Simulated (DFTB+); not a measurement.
**Geometry relaxation, with input and output: C3H6BrSi (charge −1)**

System: C3H6BrSi, charge −1, SMILES Br[SiH-]C1CC1.
Method: GFN2-xTB, R-SCC, dispersion built in (DFTB+ 25.1).

The geometry comes from this level: GFN2-xTB.

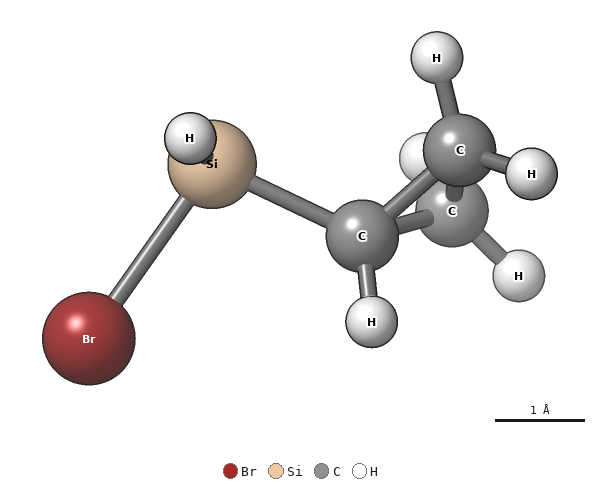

Figure 1. The input geometry (ball-and-stick view, seen at a tilt).

**Input (dftb_in.hsd)**
```
Geometry = {
  TypeNames = {
    "Br" "Si" "C" "H"
  }
  TypesAndCoordinates [Angstrom] = {
    1 -2.550230 1.575930 1.856510
    2 -0.809150 1.626470 0.172400
    3 -0.152610 -0.149280 0.347180
    3 -0.137490 -0.988220 -0.890680
    3 1.133880 -0.388460 -0.376490
    4 0.160080 2.281250 1.115420
    4 -0.274450 -0.706150 1.278090
    4 -0.256170 -2.065080 -0.817890
    4 -0.561980 -0.572980 -1.797150
    4 1.564690 0.440240 -0.928310
    4 1.883420 -1.053730 0.040910
  }
}

Driver = GeometryOptimisation {
  Optimiser = Rational {}
  MaxSteps = 200
  Convergence = {
    GradElem = 0.0001
  }
  AppendGeometries = Yes
}

Hamiltonian = xTB {
  Method = "GFN2-xTB"
  Charge = -1
  SCCTolerance = 1e-08
}

Analysis = {
  PrintForces = Yes
}

Options = {
  WriteResultsTag = Yes
}

InputVersion = 25.1
```

Launch command:
```bash
dftb+ > dftb.out
```

**Log**
```
|  DFTB+ development version (commit: a23bfb2)

Reading input file 'dftb_in.hsd'
Parser version: 14

--------------------------------------------------------------------------------

Processed input in HSD format written to 'dftb_pin.hsd'

Starting initialization...
--------------------------------------------------------------------------------
WARNING!
-> Dipole printed for a charged system : origin dependent quantity
OpenMP threads:              1
Chosen random seed:          1588741525
Current stacksize:           unlimited
Mode:                        Geometry optimisation relaxation
Self consistent charges:     Yes
SCC-tolerance:                 0.100000E-07
Max. scc iterations:                    100
Shell resolved Hubbard:      Yes
Spin polarisation:           No
Nr. of up electrons:            15.000000
Nr. of down electrons:          15.000000
Periodic boundaries:         No
Electronic solver:           Relatively robust
Mixer:                       Broyden mixer
Mixing parameter:                  0.200000
Nr. of chrg. vec. in memory:            100
Max. SCC-cycles:                        100
Max. nr. of geometry steps:             200
tblite library version:      0.3.0
-> parametrization:          GFN2-xTB
-> repulsion:                Yes
-> dispersion:               Yes
-> halogen bonding:          No
-> electrostatics:           Yes
   -> isotropic:             Yes
   -> anisotropic:           Yes
   -> third-order:           Yes
Electronic temperature:              0.950045E-03 H      0.258520E-01 eV
Initial charges:             Set automatically (system chrg:  -0.100E+01)
Included shells:            Br:  s, p, d
                            Si:  s, p, d
                             C:  s, p
                             H:  s
Extra options:
                             Mulliken analysis
                             Force calculation
Force type                   original

--------------------------------------------------------------------------------

***  Geometry step: 0

 iSCC Total electronic   Diff electronic      SCC error
    1   -0.15536204E+02    0.00000000E+00    0.24742369E+01
    2   -0.15589385E+02   -0.15536204E+02    0.18501479E+01
    3   -0.15613824E+02   -0.53180454E-01    0.74492528E+00
    4   -0.15612494E+02   -0.24438883E-01    0.50307512E+00
    5   -0.15620635E+02    0.13293692E-02    0.18484219E+00
    6   -0.15622389E+02   -0.81402888E-02    0.81359112E-01
    7   -0.15624090E+02   -0.17540825E-02    0.62344198E-01
    8   -0.15624190E+02   -0.17014334E-02    0.46922982E-01
    9   -0.15624779E+02   -0.99588009E-04    0.29003322E-01
   10   -0.15625208E+02   -0.58919856E-03    0.13572111E-01
   11   -0.15625549E+02   -0.42951754E-03    0.78031641E-02
   12   -0.15625551E+02   -0.34033682E-03    0.34937328E-02
   13   -0.15625568E+02   -0.18964424E-05    0.78414154E-03
   14   -0.15625582E+02   -0.17202545E-04    0.43727829E-03
   15   -0.15625587E+02   -0.14039796E-04    0.22053877E-03
   16   -0.15625591E+02   -0.54269289E-05    0.96566844E-04
   17   -0.15625590E+02   -0.34387156E-05    0.43109910E-04
   18   -0.15625590E+02    0.12115920E-05    0.28508908E-04
   19   -0.15625590E+02   -0.16287694E-06    0.81850757E-05
   20   -0.15625590E+02   -0.13935093E-06    0.36759003E-05
   21   -0.15625590E+02    0.31279040E-07    0.15348834E-05
   22   -0.15625590E+02    0.21398135E-07    0.17566849E-06
   23   -0.15625590E+02    0.47584319E-07    0.22946705E-06
   24   -0.15625590E+02   -0.84716980E-08    0.59713221E-07
   25   -0.15625590E+02    0.38587888E-08    0.17677724E-07
   26   -0.15625590E+02   -0.11573320E-09    0.98420379E-08

Total Energy:                      -15.4779085189 H         -421.1753 eV
Extrapolated to 0K:                -15.4779085189 H         -421.1753 eV
Total Mermin free energy:          -15.4779085189 H         -421.1753 eV
Force related energy:              -15.4779085189 H         -421.1753 eV

total energy  -1.5477909E+01 H       energy change -1.5477909E+01 H
gradient norm  3.7532784E-04 H/a0    max. gradient  1.5166765E-04 H/a0
step length    0.0000000E+00 a0      max. step      0.0000000E+00 a0

--------------------------------------------------------------------------------

***  Geometry step: 1

 iSCC Total electronic   Diff electronic      SCC error
    1   -0.15625600E+02    0.00000000E+00    0.91411765E-04
    2   -0.15625601E+02   -0.10538154E-04    0.87184034E-04
    3   -0.15625602E+02   -0.61914217E-06    0.77731584E-04
    4   -0.15625603E+02   -0.12414590E-05    0.31384724E-04
    5   -0.15625603E+02   -0.74366367E-06    0.14431045E-04
    6   -0.15625603E+02    0.21775216E-07    0.47588294E-05
    7   -0.15625603E+02    0.10476359E-06    0.25689431E-05
    8   -0.15625603E+02    0.49041784E-08    0.18314153E-05
    9   -0.15625603E+02    0.20934454E-07    0.14147134E-05
   10   -0.15625603E+02    0.72383237E-08    0.56476217E-06
   11   -0.15625603E+02    0.14670986E-07    0.30276142E-06
   12   -0.15625603E+02    0.96724708E-08    0.21834069E-06
   13   -0.15625603E+02    0.52849405E-08    0.70735606E-07
   14   -0.15625603E+02    0.42279993E-08    0.13428866E-07
   15   -0.15625603E+02    0.69109163E-09    0.46076325E-08

Total Energy:                      -15.4779086135 H         -421.1753 eV
Extrapolated to 0K:                -15.4779086135 H         -421.1753 eV
Total Mermin free energy:          -15.4779086135 H         -421.1753 eV
Force related energy:              -15.4779086135 H         -421.1753 eV

total energy  -1.5477909E+01 H       energy change -9.4618644E-08 H
gradient norm  2.0017217E-04 H/a0    max. gradient  1.1462633E-04 H/a0
step length    3.7532784E-04 a0      max. step      1.5166765E-04 a0

--------------------------------------------------------------------------------

***  Geometry step: 2

 iSCC Total electronic   Diff electronic      SCC error
    1   -0.15625619E+02    0.00000000E+00    0.13846817E-03
    2   -0.15625620E+02   -0.16338464E-04    0.12817220E-03
    3   -0.15625622E+02   -0.82251166E-06    0.84203142E-04
    4   -0.15625622E+02   -0.19768023E-05    0.33821184E-04
    5   -0.15625622E+02   -0.44901386E-07    0.15407801E-04
    6   -0.15625622E+02    0.92124798E-07    0.90176443E-05
    7   -0.15625622E+02    0.13448750E-06    0.64771411E-05
    8   -0.15625622E+02    0.85829694E-07    0.40461581E-05
    9   -0.15625621E+02    0.63135028E-07    0.20314341E-05
   10   -0.15625621E+02    0.42081615E-07    0.12894927E-05
   11   -0.15625621E+02    0.36719827E-07    0.86318886E-06
   12   -0.15625621E+02    0.21811793E-07    0.37670174E-06
   13   -0.15625621E+02    0.12883158E-07    0.10362046E-06
   14   -0.15625621E+02    0.28881963E-08    0.15877724E-07
   15   -0.15625621E+02    0.78662410E-10    0.38363135E-08

Total Energy:                      -15.4779086751 H         -421.1753 eV
Extrapolated to 0K:                -15.4779086751 H         -421.1753 eV
Total Mermin free energy:          -15.4779086751 H         -421.1753 eV
Force related energy:              -15.4779086751 H         -421.1753 eV

total energy  -1.5477909E+01 H       energy change -6.1526890E-08 H
gradient norm  1.6643666E-04 H/a0    max. gradient  7.9041254E-05 H/a0
step length    4.1647571E-04 a0      max. step      2.3486254E-04 a0

Geometry converged

--------------------------------------------------------------------------------
--------------------------------------------------------------------------------
SCC                                    +       0.11 ( 83.3%)       0.21 ( 90.5%)
Post-SCC processing                    +       0.01 ( 10.1%)       0.01 (  5.6%)
--------------------------------------------------------------------------------
Missing                                +       0.01 (  6.6%)       0.01 (  3.9%)
Total                                  =       0.13 (100.0%)       0.23 (100.0%)
--------------------------------------------------------------------------------
```

**File detailed.out**
```
Fermi distribution function

Geometry optimization step: 2

********************************************************************************
 iSCC Total electronic   Diff electronic      SCC error
   15   -0.15625621E+02    0.78662410E-10    0.38363135E-08
********************************************************************************

 Total charge:    -1.00000000

 Atomic gross charges (e)
 Atom           Charge
    1      -0.62641280
    2       0.21814370
    3      -0.11362089
    4      -0.05875066
    5      -0.05294457
    6      -0.20995906
    7      -0.03724641
    8      -0.02933969
    9      -0.01980604
   10      -0.03739805
   11      -0.03266554

Nr. of electrons (up):     30.00000000
Atom populations (up)
 Atom       Population
    1       7.62641280
    2       3.78185630
    3       4.11362089
    4       4.05875066
    5       4.05294457
    6       1.20995906
    7       1.03724641
    8       1.02933969
    9       1.01980604
   10       1.03739805
   11       1.03266554

l-shell populations (up)
 Atom Sh.   l       Population
    1   1   0       2.01954596
    1   2   1       5.55847010
    1   3   2       0.04839674
    2   1   0       1.51075900
    2   2   1       2.18266654
    2   3   2       0.08843076
    3   1   0       1.11312680
    3   2   1       3.00049409
    4   1   0       1.01679109
    4   2   1       3.04195956
    5   1   0       1.01256714
    5   2   1       3.04037743
    6   1   0       1.20995906
    7   1   0       1.03724641
    8   1   0       1.02933969
    9   1   0       1.01980604
   10   1   0       1.03739805
   11   1   0       1.03266554

Orbital populations (up)
 Atom Sh.   l   m       Population  Label
    1   1   0   0       2.01954596  s
    1   2   1  -1       1.96483348  p_y
    1   2   1   0       1.80184835  p_z
    1   2   1   1       1.79178827  p_x
    1   3   2  -2       0.00976497  d_xy
    1   3   2  -1       0.02958529  d_yz
    1   3   2   0       0.00173421  d_z2
    1   3   2   1       0.00378418  d_xz
    1   3   2   2       0.00352809  d_x2-y2
    2   1   0   0       1.51075900  s
    2   2   1  -1       0.61658406  p_y
    2   2   1   0       1.07380562  p_z
    2   2   1   1       0.49227686  p_x
    2   3   2  -2       0.02649485  d_xy
    2   3   2  -1       0.01647248  d_yz
    2   3   2   0       0.02267823  d_z2
    2   3   2   1       0.00456837  d_xz
    2   3   2   2       0.01821683  d_x2-y2
    3   1   0   0       1.11312680  s
    3   2   1  -1       1.08297570  p_y
    3   2   1   0       0.89435113  p_z
    3   2   1   1       1.02316725  p_x
    4   1   0   0       1.01679109  s
    4   2   1  -1       0.94471746  p_y
    4   2   1   0       0.99985906  p_z
    4   2   1   1       1.09738304  p_x
    5   1   0   0       1.01256714  s
    5   2   1  -1       1.02555163  p_y
    5   2   1   0       1.13846610  p_z
    5   2   1   1       0.87635971  p_x
    6   1   0   0       1.20995906  s
    7   1   0   0       1.03724641  s
    8   1   0   0       1.02933969  s
    9   1   0   0       1.01980604  s
   10   1   0   0       1.03739805  s
   11   1   0   0       1.03266554  s

Fermi level:                        -0.0659657991 H           -1.7950 eV
Band energy:                        -9.8278597274 H         -267.4297 eV
TS:                                  0.0000000000 H            0.0000 eV
Band free energy (E-TS):            -9.8278597274 H         -267.4297 eV
Extrapolated E(0K):                 -9.8278597274 H         -267.4297 eV
Input / Output electrons (q):     30.0000000000     30.0000000000

Energy H0:                         -15.7232244903 H         -427.8507 eV
Energy SCC:                          0.0976031056 H            2.6559 eV
Total Electronic energy:           -15.6256213847 H         -425.1948 eV
Repulsive energy:                    0.1568605833 H            4.2684 eV
Total energy:                      -15.4779086751 H         -421.1753 eV
Extrapolated to 0:                 -15.4779086751 H         -421.1753 eV
Total Mermin free energy:          -15.4779086751 H         -421.1753 eV
Force related energy:              -15.4779086751 H         -421.1753 eV

Non-constrained calculation

SCC converged

Full geometry written in geo_end.{xyz|gen}

Total Forces
    1      0.000028067266      0.000003583354      0.000006760997
    2      0.000056987067      0.000004613037     -0.000014675463
    3     -0.000012276496      0.000008056932      0.000039640992
    4     -0.000040106085     -0.000009538556     -0.000026988330
    5      0.000056363869      0.000000317477     -0.000020123954
    6     -0.000079041254     -0.000041605695     -0.000002026403
    7     -0.000004978409      0.000034416472     -0.000022187653
    8      0.000009632609     -0.000001091963     -0.000018916731
    9      0.000004332622      0.000022204211      0.000041675091
   10     -0.000032041827     -0.000030262633     -0.000012165966
   11      0.000013060636      0.000009307363      0.000029007418

Maximal derivative component:        0.790413E-04 au

Warning: dipole moment is not defined absolutely!
Dipole moment:    3.80942107   -2.70429357   -2.35394389 au
Dipole moment:    9.68258334   -6.87362919   -5.98312905 Debye

Geometry converged
```

**Trajectory as extended XYZ (Å, eV, eV/Å), 3 frames, from step=0 to step=2**
```
11
Properties=species:S:1:pos:R:3 step=0 energy=-421.17535
Br   -2.5502    1.5759    1.8565
Si   -0.8092    1.6265    0.1724
C    -0.1526   -0.1493    0.3472
C    -0.1375   -0.9882   -0.8907
C     1.1339   -0.3885   -0.3765
H     0.1601    2.2812    1.1154
H    -0.2745   -0.7062    1.2781
H    -0.2562   -2.0651   -0.8179
H    -0.5620   -0.5730   -1.7972
H     1.5647    0.4402   -0.9283
H     1.8834   -1.0537    0.0409
11
Properties=species:S:1:pos:R:3 step=1 energy=-421.17535
Br   -2.5502    1.5759    1.8565
Si   -0.8091    1.6265    0.1724
C    -0.1526   -0.1493    0.3471
C    -0.1375   -0.9882   -0.8906
C     1.1338   -0.3885   -0.3765
H     0.1600    2.2812    1.1154
H    -0.2745   -0.7062    1.2781
H    -0.2562   -2.0651   -0.8179
H    -0.5620   -0.5730   -1.7972
H     1.5647    0.4403   -0.9283
H     1.8834   -1.0537    0.0409
11
Properties=species:S:1:pos:R:3 step=2 energy=-421.17535
Br   -2.5502    1.5759    1.8565
Si   -0.8090    1.6265    0.1724
C    -0.1526   -0.1493    0.3471
C    -0.1375   -0.9882   -0.8906
C     1.1338   -0.3886   -0.3765
H     0.1599    2.2811    1.1154
H    -0.2745   -0.7061    1.2781
H    -0.2561   -2.0650   -0.8179
H    -0.5620   -0.5729   -1.7971
H     1.5647    0.4403   -0.9284
H     1.8835   -1.0537    0.0410
```

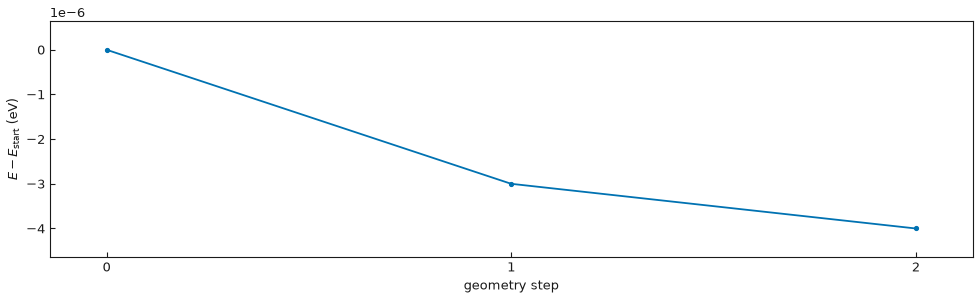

Figure 2. Progress of the relaxation, step by step (steps are counted from 0). The atoms keep their places after the best rigid fit (all moves are under 0.005 Å). The energy falls by next to nothing (0.0 eV) in 2 geometry steps.

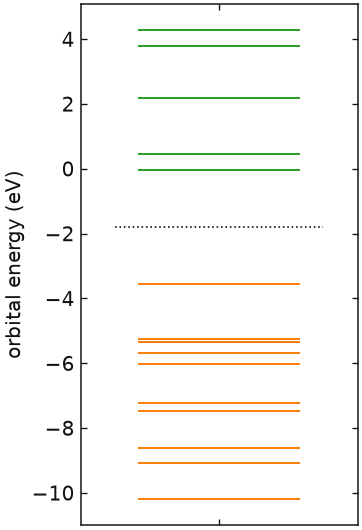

Figure 3. Orbital energies near the frontier; the dotted line parts filled from empty levels, and levels within 0.02 eV of each other stand side by side. Highest filled −3.57 eV, lowest empty −0.02 eV, 3.55 eV apart.

**Results in brief**

```tsv
quantity	value
outcome	converged
Mermin free energy	−15.477909 hartree
basis functions	36
largest force	0.005 eV/Å
HOMO	−3.57 eV
LUMO	−0.02 eV
hardware	1 thread of Intel Xeon @ 2.50GHz (Skylake/Cascade Lake), 32 GiB of memory available, shared host
peak memory	0.07 GiB
```

Settings chosen away from the usual ones: gtol.

Timing: the DFTB+ run behind this (11 atoms in its input) needed 0.28 s on one thread of Intel Xeon Platinum 8259CL (Skylake/Cascade Lake). The machine was shared with other jobs, which can slow a run.
